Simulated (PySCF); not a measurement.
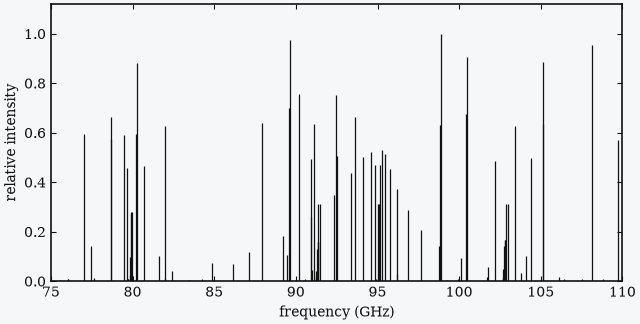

BPH₅F, SMILES [BH3-][PH2+]F. Simulated rotational absorption lines between 75 and 110 GHz at 12 K: rigid rotor with the equilibrium constants and dipole of one optimised conformer (PBE0-D3(BJ)/def2-SVP, PySCF), commonest isotopes; no centrifugal distortion, hyperfine structure, internal rotation or nuclear-spin weights; lines within 1 MHz of each other are summed.

What are the rotational constants, and what kind of rotor is it?

Rotational constants A, B, C = 24.72, 6.058, 5.340 GHz; Ray's κ = −0.93, a near-prolate asymmetric top.

Which dipole components drive the lines?

|μa|, |μb|, |μc| = 1.84, 2.46, 0.00 D; b-type lines carry 58 % of the intensity in this range.

Caveats: coarse grid, loose stop and no frequency check, small forces are noise and the end may be a saddle.

The PBE0-D3(BJ)/def2-SVP geometry optimisation behind this (8 atoms in its input) took 12 s on one thread of Arm Neoverse V1, with a peak memory of 0.31 GiB. The host was shared with other jobs, which can slow a run.
